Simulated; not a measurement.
# How many bands does the GW gap of Sr2CaTi3O9 (perovskite [001] superlattice) (P4mm) need?

How do accuracy and time trade against each other in G0W0 on Sr2CaTi3O9 (perovskite [001] superlattice) (P4mm)?

Main program and level: unnamed code; G0W0 on LDA, plane waves, PAW; PAW set soft_1.

The structure was built from a prototype and need not be the compound's stable phase.

## 1. Starting point

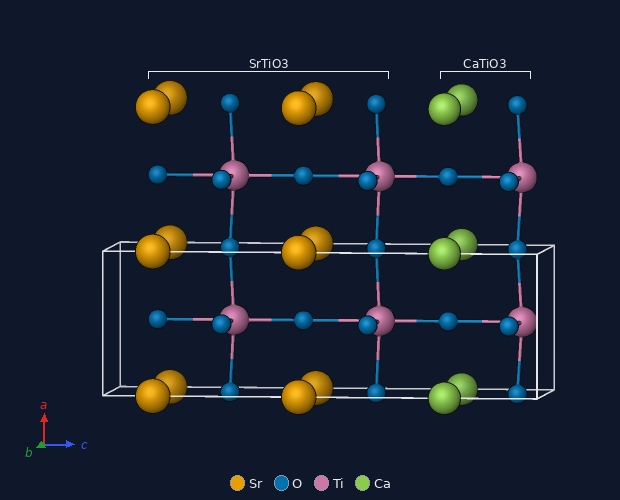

Start, viewed from the side, with the c axis across the page; strontium orange, oxygen blue, titanium pink, calcium green. 2×1×1 cells are drawn. Some periodic images of atoms are drawn too.

The structure was relaxed with LDA. The runs that relaxed it are not among those shown.

## 2. 83 empty bands, screening to 36 eV

G0W0 replaces the xc potential by the self-energy, built once from these orbitals. Only a window of levels is corrected, while the sums run over the empty bands that the input names. This step takes PAW set soft_1 files.

Contents of input.yaml:

```yaml
crystal:
  lattice:
    - [3.8332940289, 0.0, 0.0]
    - [0.0, 3.8332940289, 0.0]
    - [0.0, 0.0, 11.5724503175]
  atoms:
    - { symbol: Sr, position: [0.0, 0.0, 0.0888685092] }
    - { symbol: O, position: [0.5, 0.5, 0.0805421152] }
    - { symbol: Ti, position: [0.5, 0.5, 0.2561651559] }
    - { symbol: O, position: [0.5, 0.0, 0.2470993584] }
    - { symbol: O, position: [0.0, 0.5, 0.2470993584] }
    - { symbol: Sr, position: [0.0, 0.0, 0.4250208297] }
    - { symbol: O, position: [0.5, 0.5, 0.4163779302] }
    - { symbol: Ti, position: [0.5, 0.5, 0.5916964269] }
    - { symbol: O, position: [0.5, 0.0, 0.5839199035] }
    - { symbol: O, position: [0.0, 0.5, 0.5839199035] }
    - { symbol: Ca, position: [0.0, 0.0, 0.7607153989] }
    - { symbol: O, position: [0.5, 0.5, 0.7499687] }
    - { symbol: Ti, position: [0.5, 0.5, 0.9195730861] }
    - { symbol: O, position: [0.5, 0.0, 0.9091378926] }
    - { symbol: O, position: [0.0, 0.5, 0.9091378926] }
kpoints:
  mp_grid: { grid: [4, 4, 2] }
hamiltonian:
  xc: lda
  pseudopotentials: { kind: paw, paw: { folder: soft_1 }, xc_functional: pbe }
scf:
  occupations: { method: fixed }
gw:
  n_empty_bands: 83
  ecut_chi: 36
  qp_bands: [v4, c4]
  qp_kpoints: band_edges
  screening: { model: contour_deformation }
```

Started as:

```console
> dft run input.yaml --threads 4 --pin off --max-ram 17510MiB --backend cpu --events-out ev --progress --plain --runs-dir out
```

Numbers of over 12 decimals in the logs are rounded to 6 here.

Log:

```text
Engine: dft, aarch64-unknown-linux-gnu
Pseudopotentials: kind: paw
Pseudopotential: Sr, paw, valence charge 10, recommended cutoff 420 eV (normal), soft_1/Sr.paw
Pseudopotential: O, paw, valence charge 6, recommended cutoff 420 eV (normal), soft_1/O.paw
Pseudopotential: Ti, paw, valence charge 12, recommended cutoff 420 eV (normal), soft_1/Ti.paw
Pseudopotential: Ca, paw, valence charge 10, recommended cutoff 420 eV (normal), soft_1/Ca.paw
Functional definition: SPW92
  exchange = slater_x
  correlation = pw_c
Crystal: 15 atoms, lattice volume = 170.047 Å³
Basis set: ecut = 420 eV, 3351 PW (Γ)
Bands: 75, of which v1, the nominal top of the filled ones, is band 60 counted from 1 (59 counted from 0)
Symmetry: 8 space group operations
Space group: P4mm (ITA 99), of the structure as read, at distance tolerance 5.5e-5 Å
k-points: 12 of 32
Non-local potential: Sr, projectors of the file, l = 0: 3, l = 1: 2, l = 2: 2
Non-local potential: O, projectors of the file, l = 0: 2, l = 1: 2, l = 2: 1
Non-local potential: Ti, projectors of the file, l = 0: 3, l = 1: 2, l = 2: 3, l = 3: 1
Non-local potential: Ca, projectors of the file, l = 0: 3, l = 1: 2, l = 2: 2
PAW form: soft (Blöchl's): semilocal exchange-correlation on the pseudo side does not see the compensation charge
PAW frozen core: Sr, regenerated for the run's functional, and the local potential with it (the file was generated under x = pbe(κ = 0.804, μ = 0.219515), c = pbe(β = 0.066725))
PAW frozen core: O, regenerated for the run's functional, and the local potential with it (the file was generated under x = pbe(κ = 0.804, μ = 0.219515), c = pbe(β = 0.066725))
PAW frozen core: Ti, regenerated for the run's functional, and the local potential with it (the file was generated under x = pbe(κ = 0.804, μ = 0.219515), c = pbe(β = 0.066725))
PAW frozen core: Ca, regenerated for the run's functional, and the local potential with it (the file was generated under x = pbe(κ = 0.804, μ = 0.219515), c = pbe(β = 0.066725))
PAW one-centre angular grid: Sr, 110 points (default); XC on 64 Gauss nodes
PAW one-centre angular grid: O, 110 points (default); XC on 64 Gauss nodes
PAW one-centre angular grid: Ti, 590 points (default); XC on 64 Gauss nodes
PAW one-centre angular grid: Ca, 110 points (default); XC on 64 Gauss nodes
Initial density: superposition of atomic densities (chi_scale 0.1, normalization cell, long waves kept (reshape's long-wave potential 0.26 eV rms))
Initial wavefunctions: pseudopotential atomic-orbital guess
Functional: x = slater, c = lda
SCF iter   1: F=—  HF=-21037.312282 eV  |F-HF|=—  |Δ(HF+E_count)|=         —  Δρ=5.34e-2  dr2=4.65e0  ethr=3.10e-3  ⟨swp⟩=4.8  Hψ=3230  notcnv=0  defer=135
preconditioner: auto → Resta (q_TF=auto, 2.574 Å⁻¹)  ε∞=5.2  [insulator: Δε(μ)=1.334 eV  Ē_g=13.172 eV  n_scr=56 (ndim 8)  ℏωp=27.0 eV  f_vac=0.000  ε∞_Penn≈5.2]
SCF iter   2: F=—  HF=-21036.478853 eV  |F-HF|=—  |Δ(HF+E_count)|=   8.33e-1  Δρ=2.70e-2  dr2=1.26e0  ethr=3.10e-3  ⟨swp⟩=2.5  Hψ=1724  notcnv=0  defer=105
SCF iter   3: F=—  HF=-21036.270890 eV  |F-HF|=—  |Δ(HF+E_count)|=   2.08e-1  Δρ=1.56e-2  dr2=3.79e-1  ethr=1.05e-3  ⟨swp⟩=2.5  Hψ=1597  notcnv=0  defer=137
SCF iter   4: F=—  HF=-21036.214544 eV  |F-HF|=—  |Δ(HF+E_count)|=   5.63e-2  Δρ=5.60e-3  dr2=4.50e-2  ethr=3.16e-4  ⟨swp⟩=2.1  Hψ=1432  notcnv=0  defer=128
SCF iter   5: F=—  HF=-21036.209122 eV  |F-HF|=—  |Δ(HF+E_count)|=   5.42e-3  Δρ=1.73e-3  dr2=4.09e-3  ethr=3.75e-5  ⟨swp⟩=2.1  Hψ=1300  notcnv=0  defer=154
SCF iter   6: F=—  HF=-21036.209165 eV  |F-HF|=—  |Δ(HF+E_count)|=   4.37e-5  Δρ=1.05e-3  dr2=1.55e-3  ethr=3.41e-6  ⟨swp⟩=2.0  Hψ=1336  notcnv=0  defer=156
SCF iter   7: F=—  HF=-21036.208924 eV  |F-HF|=—  |Δ(HF+E_count)|=   2.42e-4  Δρ=1.79e-4  dr2=4.08e-5  ethr=1.29e-6  ⟨swp⟩=2.1  Hψ=1303  notcnv=0  defer=144
SCF iter   8: F=—  HF=-21036.208944 eV  |F-HF|=—  |Δ(HF+E_count)|=   2.04e-5  Δρ=6.14e-5  dr2=5.22e-6  ethr=3.40e-8  ⟨swp⟩=2.0  Hψ=1171  notcnv=0  defer=99
SCF iter   9: F=—  HF=-21036.208945 eV  |F-HF|=—  |Δ(HF+E_count)|=   9.19e-7  Δρ=2.39e-5  dr2=9.47e-7  ethr=4.35e-9  ⟨swp⟩=2.0  Hψ=1530  notcnv=0  defer=99
SCF iter  10: F=—  HF=-21036.208945 eV  |F-HF|=—  |Δ(HF+E_count)|=   4.64e-8  Δρ=1.40e-5  dr2=3.12e-7  ethr=7.90e-10  ⟨swp⟩=2.0  Hψ=1319  notcnv=0  defer=99
SCF iter  11: F=-21036.208945 eV  HF=-21036.208945 eV  |F-HF|=7.73e-9  |Δ(HF+E_count)|=   4.02e-8  Δρ=3.65e-6  dr2=2.28e-8  ethr=8.33e-11  ⟨swp⟩=13.3  Hψ=4912  notcnv=0
SCF 1 converged in 11 iterations: F = -21036.208945 eV  dr2 = 2.28e-8
  greatest PAW one-centre occupation: 0.998 electrons in one spin orbital (limit 2), on the Ti atom at site 7 (counted from 0), in its partial waves of l = 0
NSCF: frozen V_eff on 12 k-points
G₀W₀ screening: q 1/12
[... further progress lines ...]
SCF converged after 11 iterations
Free energy (F): -21036.208945 eV
Harris-Foulkes:  -21036.208945 eV  (|F-HF|=7.73e-9)
Internal energy: -21036.208945 eV  (E = F + TS)
E sigma→0 (E₀):  -21036.208945 eV
Fermi energy:    9.965033 eV
--- Per-component energies (eV) ---
  E_band       = -655.882460
  E_kinetic    = 3082.903824
  E_local      = -7317.697770  (includes V_loc(G=0)·N_el)
  E_nonlocal   = 1242.152438
  E_hartree    = 2574.780611
  E_xc         = -1464.576487
[...]
`?` marks the rows in doubt; gw_qp.tsv's column doubts and the gw_qp event give each row's grounds
    ik  band        ε_KS         Σx   Σc(E_QP)       V_xc       Z   E_QP_lin       E_QP  E_QP is
     0    57      9.2849   -26.3205     4.8522   -21.5818  0.7472     9.3982     9.3984  root
     0    58      9.4561   -26.2286     4.6836   -21.7016  0.7491     9.6123     9.6127  root
     0    59      9.4561   -26.2286     4.6836   -21.7016  0.7491     9.6123     9.6127  root
     0    60      9.4573   -26.5519     4.7742   -21.9086  0.7508     9.5879     9.5882  root
     0    61     11.7748   -12.5519    -5.6260   -20.6119  0.7603    14.3153    14.2089  root ?
     0    62     11.8990   -12.8051    -5.7579   -21.0286  0.7561    14.4769    14.3646  root ?
     0    63     12.0059   -12.8258    -5.7593   -21.0552  0.7558    14.5887    14.4760  root ?
     0    64     12.0066   -13.0749    -5.4045   -20.7570  0.7603    14.4740    14.2843  root ?
     1    57      9.3258   -26.2802     4.7597   -21.6570  0.7487     9.4621     9.4624  root
     1    58      9.3258   -26.2802     4.7597   -21.6570  0.7487     9.4621     9.4624  root
     1    59      9.4160   -26.2857     4.7717   -21.6482  0.7477     9.5499     9.5502  root
     1    60      9.4160   -26.2857     4.7717   -21.6482  0.7477     9.5499     9.5502  root
     1    61     11.7943   -12.5994    -5.6712   -20.7165  0.7593    14.3481    14.2402  root ?
     1    62     11.8624   -12.6920    -5.6682   -20.8041  0.7584    14.4148    14.3063  root ?
     1    63     12.0232   -12.8930    -5.8047   -21.1779  0.7546    14.6184    14.5034  root ?
     1    64     12.5487   -13.8121    -5.4487   -21.5283  0.7509    15.0079    14.8163  root ?
     2    57      9.1136   -25.3075     4.9291   -20.4217  0.7391     9.1569     9.1570  root
     2    58      9.1454   -25.9351     4.5964   -21.5213  0.7473     9.3274     9.3280  root
     2    59      9.1766   -25.2594     4.8973   -20.4165  0.7384     9.2309     9.2309  root
     2    60      9.2574   -26.3397     4.7846   -21.6864  0.7486     9.3883     9.3886  root
     2    61     12.0870   -13.1882    -5.4509   -21.0327  0.7575    14.5924    14.4806  root ?
     2    62     12.9185   -14.0944    -5.8255   -22.2023  0.7399    15.4250    15.2009  root ?
     2    63     12.9662   -14.1986    -5.6406   -22.1156  0.7432    15.4532    15.2426  root ?
     2    64     12.9869   -14.1941    -5.8554   -22.3315  0.7383    15.4951    15.2689  root ?
     4    57      9.0126   -26.0074     4.7176   -21.4409  0.7456     9.1634     9.1638  root
     4    58      9.1235   -26.3478     4.8717   -21.5849  0.7471     9.2322     9.2325  root
     4    59      9.4528   -25.5233     4.9108   -20.6810  0.7426     9.5212     9.5213  root
     4    60      9.5758   -25.5928     4.8775   -20.7978  0.7426     9.6582     9.6584  root
     4    61     12.1813   -13.3282    -5.6139   -21.3797  0.7539    14.7339    14.6188  root ?
     4    62     13.4989   -14.5355    -6.1975   -23.0363  0.7278    16.0643    15.8021  root ?
     4    63     13.6222   -14.5092    -6.2435   -23.0550  0.7264    16.1900    15.9244  root ?
     4    64     13.8456   -14.7088    -6.4902   -23.4916  0.7172    16.4189    16.1382  root ?
     5    57      8.7071   -25.9218     4.7372   -21.3321  0.7438     8.8543     8.8547  root
     5    58      8.7212   -24.5627     4.8179   -19.7986  0.7339     8.7750     8.7751  root
     5    59      8.7834   -25.9166     4.7027   -21.3742  0.7436     8.9432     8.9437  root
     5    60      9.7796   -25.8594     4.8987   -21.0568  0.7449     9.8755     9.8757  root
     5    61     12.6699   -13.9157    -5.6735   -21.9936  0.7457    15.2060    15.0743  root ?
     5    62     12.6876   -13.8700    -5.7675   -21.9399  0.7454    15.2163    14.9900  root ?
     5    63     13.8460   -14.7079    -6.4957   -23.4967  0.7172    16.4205    16.1391  root ?
     5    64     13.8947   -14.1445    -6.3874   -22.9288  0.7230    16.4826    16.2916  root ?
     8    57      9.1604   -25.1895     4.9357   -20.2904  0.7384     9.1970     9.1970  root
     8    58      9.2486   -25.1531     4.9006   -20.3044  0.7376     9.3004     9.3005  root
     8    59      9.5090   -25.5885     4.9132   -20.7473  0.7426     9.5809     9.5810  root
     8    60      9.6082   -25.6484     4.8842   -20.8450  0.7427     9.6889     9.6891  root
     8    61     13.0419   -14.2346    -5.8252   -22.4706  0.7392    15.5972    15.4526  root ?
     8    62     13.8298   -14.3515    -6.4070   -23.1586  0.7223    16.4192    16.2299  root ?
     8    63     13.9205   -14.2329    -6.4575   -23.0854  0.7217    16.5071    16.3155  root ?
     8    64     13.9327   -14.8004    -6.4541   -23.5514  0.7178    16.5101    16.2296  root ?
[...]
10    57      9.5536   -25.5575     4.8784   -20.7469  0.7427     9.6213     9.6214  root
    10    58      9.7459   -25.8920     4.8950   -21.1000  0.7450     9.8487     9.8490  root
    10    59      9.8506   -26.0448     4.9569   -21.1782  0.7449     9.9408     9.9410  root
    10    60      9.9629   -26.0347     4.9307   -21.2015  0.7437    10.0603    10.0605  root
    10    61     13.9473   -14.8496    -6.4745   -23.6250  0.7173    16.5318    16.2482  root ?
    10    62     13.9473   -14.8496    -6.4745   -23.6250  0.7173    16.5318    16.2482  root ?
    10    63     14.3583   -14.4892    -6.8750   -23.7598  0.7077    16.9787    16.7538  root ?
    10    64     14.3583   -14.4892    -6.8750   -23.7598  0.7077    16.9787    16.7538  root ?
    11    57      9.8462   -26.0217     4.9570   -21.1552  0.7448     9.9365     9.9367  root
    11    58      9.8627   -26.0525     4.9086   -21.2377  0.7456     9.9563     9.9565  root
    11    59      9.8627   -26.0525     4.9086   -21.2377  0.7456     9.9563     9.9565  root
    11    60      9.9650   -26.0485     4.9318   -21.2139  0.7438    10.0621    10.0623  root
    11    61     14.0408   -14.7101    -6.5155   -23.6143  0.7155    16.6342    16.4295  root ?
    11    62     14.0408   -14.7101    -6.5155   -23.6143  0.7155    16.6342    16.4295  root ?
    11    63     14.1138   -14.7171    -6.5529   -23.6541  0.7140    16.7064    16.4979  root ?
    11    64     14.1138   -14.7171    -6.5529   -23.6541  0.7140    16.7064    16.4979  root ?
```

The job ended after 67 s (4 threads of Arm Neoverse V1, shared host; peak memory 0.95 GiB).

This step gave:

- bands summed: 143
- RPA ε∞ on this mesh (eigenvalues): 5.970, 6.419, 6.419
- plane waves in the screening matrix: 75
- q-points in the mesh: 32
- G0W0 gap on the mesh: 4.147 eV
- k of the valence top: -0.5, -0.5, -0.5
- k of the conduction bottom: 0, 0, 0
- starting gap on the mesh: 1.810 eV
- Z at the valence top: 0.7438
- Z at the conduction bottom: 0.7603
- least direct G0W0 gap on the computed points: 4.596 eV

The gap on the mesh goes from 1.81 eV to 4.15 eV, a correction of +2.34 eV. The program marks an edge row as in doubt. Between the two edge states, bare exchange in place of the xc potential would open the gap by 12.89 eV, and correlation takes back 10.56 eV.

## 3. 329 empty bands, screening to 90 eV

Bands and screening cutoff are moved together, since each hides the error of the other.

Changes to input.yaml since step 2:

```diff
@@ -29,4 +29,4 @@
 gw:
-  n_empty_bands: 83
-  ecut_chi: 36
+  n_empty_bands: 329
+  ecut_chi: 90.0
   qp_bands: [v4, c4]
```

Log:

```text
[...]
Crystal: 15 atoms, lattice volume = 170.047 Å³
Basis set: ecut = 420 eV, 3351 PW (Γ)
Bands: 75, of which v1, the nominal top of the filled ones, is band 60 counted from 1 (59 counted from 0)
Symmetry: 8 space group operations
[...]
k-points: 12 of 32
[...]
SCF iter   1: F=—  HF=-21037.312282 eV  |F-HF|=—  |Δ(HF+E_count)|=         —  Δρ=5.34e-2  dr2=4.65e0  ethr=3.10e-3  ⟨swp⟩=4.8  Hψ=3230  notcnv=0  defer=135
[...]
SCF iter  11: F=-21036.208945 eV  HF=-21036.208945 eV  |F-HF|=7.73e-9  |Δ(HF+E_count)|=   4.02e-8  Δρ=3.65e-6  dr2=2.28e-8  ethr=8.33e-11  ⟨swp⟩=13.3  Hψ=4912  notcnv=0
SCF 1 converged in 11 iterations: F = -21036.208945 eV  dr2 = 2.28e-8
[...]
NSCF: frozen V_eff on 12 k-points
G₀W₀ screening: q 1/12
[... further progress lines ...]
SCF converged after 11 iterations
Free energy (F): -21036.208945 eV
[...]
Internal energy: -21036.208945 eV  (E = F + TS)
E sigma→0 (E₀):  -21036.208945 eV
Fermi energy:    9.965033 eV
[...]
--- Band table (eV; the first three rows and the last of 12) ---
  k-point 0: bands = [... 56 lower, 9.2849, 9.4561, 9.4561, 9.4573, 11.7748, 11.8990, 12.0059, 12.0066, ... 11 higher]
  k-point 1: bands = [... 56 lower, 9.3258, 9.3258, 9.4160, 9.4160, 11.7943, 11.8624, 12.0232, 12.5487, ... 11 higher]
  k-point 2: bands = [... 56 lower, 9.1136, 9.1454, 9.1766, 9.2574, 12.0870, 12.9185, 12.9662, 12.9869, ... 11 higher]
  k-point 11: bands = [... 56 lower, 9.8462, 9.8627, 9.8627, 9.9650, 14.0408, 14.0408, 14.1138, 14.1138, ... 11 higher]
[...]
0    61     11.7748   -12.5519    -6.3138   -20.6119  0.7527    13.5890    13.5211  root
     0    62     11.8990   -12.8051    -6.4566   -21.0286  0.7484    13.7377    13.6659  root
     0    63     12.0059   -12.8258    -6.4593   -21.0552  0.7479    13.8490    13.7760  root
     0    64     12.0066   -13.0749    -5.9663   -20.7570  0.7521    13.7840    13.7225  root
[...]
4    64     13.8456   -14.7088    -7.0198   -23.4916  0.7059    15.7176    15.6087  root ?
[...]
5    63     13.8460   -14.7079    -7.0253   -23.4967  0.7059    15.7187    15.6096  root ?
     5    64     13.8947   -14.1445    -7.0083   -22.9288  0.7123    15.7753    15.6707  root ?
[...]
8    62     13.8298   -14.3515    -7.0310   -23.1586  0.7116    15.7081    15.6059  root ?
     8    63     13.9205   -14.2329    -7.0801   -23.0854  0.7109    15.7960    15.6929  root ?
     8    64     13.9327   -14.8004    -6.9791   -23.5514  0.7066    15.8121    15.7046  root ?
[...]
9    63     13.9707   -14.4594    -7.0846   -23.3208  0.7078    15.8557    15.7476  root ?
     9    64     14.0134   -13.8805    -7.3634   -23.0218  0.7066    15.9016    15.7913  root ?
[...]
11    57      9.8462   -26.0217     4.8166   -21.1552  0.7311     9.7962     9.7963  root
    11    58      9.8627   -26.0525     4.7670   -21.2377  0.7318     9.8148     9.8149  root
    11    59      9.8627   -26.0525     4.7670   -21.2377  0.7318     9.8148     9.8149  root
    11    60      9.9650   -26.0485     4.7951   -21.2139  0.7300     9.9256     9.9256  root
    11    61     14.0408   -14.7101    -7.1278   -23.6143  0.7043    15.9274    15.8172  root ?
    11    62     14.0408   -14.7101    -7.1278   -23.6143  0.7043    15.9274    15.8172  root ?
    11    63     14.1138   -14.7171    -7.1627   -23.6541  0.7027    15.9992    15.8881  root ?
    11    64     14.1138   -14.7171    -7.1627   -23.6541  0.7027    15.9992    15.8881  root ?
```

Run time: 4.5 min. Hardware: 4 threads; peak memory 2.5 GiB; 18 min of CPU time.

Numbers from this step:

```
bands summed                                 : 389
RPA ε∞ on this mesh (eigenvalues)            : 5.902, 6.348, 6.348
plane waves in the screening matrix          : 305
q-points in the mesh                         : 32
G0W0 gap on the mesh                         : 3.596 eV
k of the valence top                         : -0.5, -0.5, -0.5
k of the conduction bottom                   : 0, 0, 0
starting gap on the mesh                     : 1.810 eV
Z at the valence top                         : 0.7300
Z at the conduction bottom                   : 0.7527
least direct G0W0 gap on the computed points : 4.069 eV
```

Against the run with 4×4×2 mesh, 83 empty bands, screening to 36 eV, PAW set soft_1 files, the gap moves by −0.55 eV.

## 4. The runs together

Times are wall times on 4 threads of Arm Neoverse V1, shared host, good to a factor of about two.

```csv
mesh,files,frequency,bands summed,cutoff (eV),start (eV),G0W0 (eV),time,host memory (GiB)
4×4×2,PAW set soft_1,contour deformation,143,36,1.810,4.147,67 s,0.95
4×4×2,PAW set soft_1,contour deformation,389,90,1.810,3.596,4.5 min,2.5
```

How the two edges are built up, in eV (the quasiparticle level is the starting level plus Σx plus Σc less Vxc):

```
      run               edge  start      Σx     Σc     Vxc     Z     QP
143 bands        valence top   9.96  -26.05   4.93  -21.21  0.74  10.06
143 bands  conduction bottom  11.77  -12.55  -5.63  -20.61  0.76  14.21
389 bands        valence top   9.96  -26.05   4.80  -21.21  0.73   9.93
389 bands  conduction bottom  11.77  -12.55  -6.31  -20.61  0.75  13.52
```

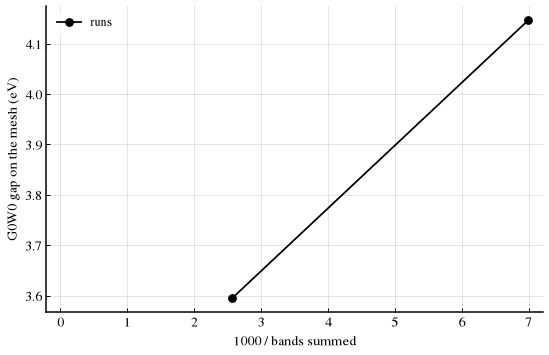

The gap against one over the number of bands.

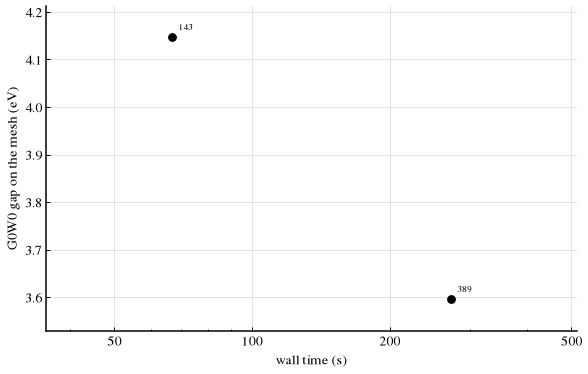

Result against wall time.

## 5. What came out

```json
{"143 bands, 36 eV": "4.147 eV", "389 bands, 90 eV": "3.596 eV", "mesh and start": "4×4×2, LDA"}
```

What this shows: From 143 to 389 bands the gap moves by −0.55 eV while the time grows 4.1-fold. Σc changes by −0.14 eV at the valence top and −0.69 eV at the conduction bottom, so the conduction edge carries most of the change. The 4×4×2 mesh is coarse for this cell (its supercell is 15 Å along the shortest edge). The RPA ε∞ on it, from the LDA start, is 5.90 and 6.35; such meshes misread the long-range screening, most where the gap is narrow. The many-body steps are scalar-relativistic: spin-orbit coupling is not in them.

[Paths, hosts, dates, memory and timing lines, banners, echoed tables and standing remarks are left out of the program output.]

[Logs are printed without paths, hosts, clocks, repeated set-up lines and the standing remarks that a program may print on its own settings, such as how far it seeks lower states.]

[Runs of the session that timed out or met a known fault of the program may be left out.]

[Cells called generated may have been cut or substituted from an entry of the Crystallography Open Database or the Materials Project.]

[Hosts, paths, dates, database ids (printed as entryN), source tags and the programs' standing remarks are cut or masked in the printed files.]
